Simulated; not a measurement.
# Random alloy of the zinc-blende GaAs-GaSb line, x = 0.25 (64 atoms): relaxation and levels of theory

Which bonds does the relaxation leave, and how do the Kohn-Sham gap, forces and pressure change with k-mesh and functional?

Calculated with an electronic-structure code: Kohn-Sham DFT, PBE, PAW (set soft_2), plane waves; cutoff 420 eV, Γ point, fermi-dirac smearing of 0.025 eV.

**The cell**

The cell holds 64 atoms: 32 Ga, 24 As and 8 Sb. Cell: a = 11.730 Å, b = 11.730 Å, c = 11.730 Å, α = 90.0°, β = 90.0°, γ = 90.0°. It derives from GaAs (zinc-blende GaAs-GaSb) and GaSb, repeated 2×2×2. Zinc-blende GaAs-GaSb: 64 atoms, 8 of 32 As sites given to Sb at random, cell and internal coordinates interpolated linearly between the end members (Vegard's rule); not relaxed, displaced by a Gaussian of 0.02 Å. Lattice constants are starting values near those of PBE.

Cell and atoms were relaxed with PBE. The walk converged after 8 steps by the program's count, with a largest force component of 0.00728 eV/Å; it began at an r.m.s. force component of 0.48 eV/Å. The edges went from 11.730, 11.730, 11.730 to 11.771, 11.873, 11.803 Å, and the volume from 25.218 to 25.771 Å³ an atom (+2.2 %).

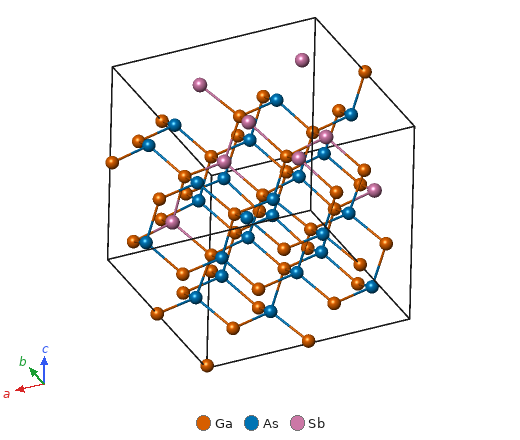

The relaxed cell. Bonds to atoms that aren't drawn are left out. Some periodic images of atoms are drawn too.

The input of the reference single point:

```yaml
crystal:
  lattice:
    - [11.77068, 0.03776, -0.07897]
    - [0.03776, 11.87249, 0.02746]
    - [-0.07897, 0.02746, 11.80309]
  atoms:
    - { symbol: Ga, position: [0.99423, 0.00803, 0.00758] }
    - { symbol: As, position: [0.12442, 0.1307, 0.12496] }
    - { symbol: Ga, position: [0.9999, 0.24918, 0.24999] }
    - { symbol: As, position: [0.12606, 0.37361, 0.37017] }
    [... 58 atom lines left out ...]
    - { symbol: Ga, position: [0.74779, 0.76351, 0.49937] }
    - { symbol: As, position: [0.86999, 0.88144, 0.62542] }
kpoints:
  mp_grid: { grid: [1, 1, 1] }
hamiltonian:
  xc: pbe
scf:
  occupations: { method: fermi_dirac, width: 0.025 }
output:
  forces: true
  stress: true
  populations: true
  dos:
    method: { smearing: { sigma: 0.08 } }
    de: 0.05
    projected: { site_lists: { As: [As], Ga: [Ga], Sb: [Sb] } }
  eigenvalues: true
  write_density: true
  write_potential: true
  volumetric_format: npy
```

**Bonds after relaxation**

Bonds by pair of elements; cutoffs follow the first minimum of g(r), held within bounds set by covalent radii, and pairs that aren't listed don't count as bonded:

```tsv
pair A-B	cutoff (Å)	bonds	mean length (Å)	spread (Å)	shortest (Å)	B about A	A about B
Ga-As	2.93	96	2.52	0.015	2.48	3	4
Ga-Sb	3.08	32	2.67	0.015	2.63	1	4
```

How many atoms have how many bonded neighbours:

```tsv
element	mean	4
As	4	24
Ga	4	32
Sb	4	8
```

**Levels of theory**

Single points at the relaxed geometry:

| functional | k-mesh | Kohn-Sham gap (eV) | pressure (GPa) | r.m.s. force component (eV/Å) | SCF cycles | time |
| --- | --- | --- | --- | --- | --- | --- |
| PBE | 1×1×1 | 0.164 | 0.00 | 0.002 | 8 | 47 s |
| PBE | 2×2×2 | 0.158 | -1.12 | 0.102 | 9 | 9.1 min |
| HSE06 | 1×1×1 | 0.323 | -3.22 | 0.142 | 36 | 22 min |
| r2SCAN | 1×1×1 | 0.047 † | -2.83 | 0.052 | 12 | 1.9 min |
| PBEsol | 1×1×1 | 0.163 | -2.59 | 0.006 | 8 | 42 s |

The gap is that between the highest filled and lowest empty Kohn-Sham level on the run's k-points; † or a dash marks runs with no clear gap, where levels at the Fermi energy are far from full or empty or nearly touch. Cutoffs: 420 eV for PBE, HSE06 and PBEsol; 500 eV for r2SCAN. Times come from shared hosts and are rough.

**Findings**

The Kohn-Sham gap is 0.16 eV with PBE on the 1×1×1 mesh and 0.16 eV on 2×2×2. On the 1×1×1 mesh HSE06 changes the gap by +0.16 eV against PBE. Carrying that shift over to the 2×2×2 mesh gives 0.16 + 0.16 = 0.32 eV, an estimate that takes the shift to be alike at all k-points. On the reference's mesh the gap changes with PBEsol by under 0.01 eV. Against the reference the pressure changes with HSE06 by -3.2 GPa, r2SCAN by -2.8 GPa and PBEsol by -2.6 GPa; a negative change means a smaller volume than PBE would take. The denser mesh moves the energy by -86.4 meV/atom and the pressure by -1.11 GPa, so the reference mesh, on which the relaxation ran, isn't converged. On it the r.m.s. force component is 0.102 eV/Å against 0.002, so the geometry is at rest on the reference mesh alone.

Limits: All single points share the geometry relaxed with PBE. One random arrangement of the atoms on their sites. Spin–orbit coupling is left out, which matters for the levels of the heavy elements. In some runs the program notes that it cut back its work space to fit the memory limit, the gap was narrow in the semilocal warm-up, the exchange threshold is loose for the stress and the SCF threshold is loose for the stress.

Measured cost of this study's runs, whether or not they are used above (Ga4SbAs3, 64 atoms), all on 4 threads of Arm Neoverse V1, shared host:

| run | level | k-mesh | cutoff | wall time |
| --- | --- | --- | --- | --- |
| SCF | PBE | 1×1×1 | 420 eV | 33 s |
| cell relaxation | PBE | 1×1×1 | 420 eV | 4.7 min |
| SCF and DOS | PBE | 1×1×1 | 420 eV | 47 s |
| SCF and DOS | PBE | 2×2×2 | 420 eV | 9.1 min |
| SCF and DOS | HSE06 | 1×1×1 | 420 eV | 22 min |
| SCF and DOS | r2SCAN | 1×1×1 | 500 eV | 1.9 min |
| SCF and DOS | PBEsol | 1×1×1 | 420 eV | 42 s |

[Logs are printed without paths, hosts, clocks, repeated set-up lines and the standing remarks that a program may print on its own settings, such as how far it seeks lower states.]

[Hosts, paths, dates, database ids (printed as entryN), source tags and the programs' standing remarks are cut or masked in the printed files.]
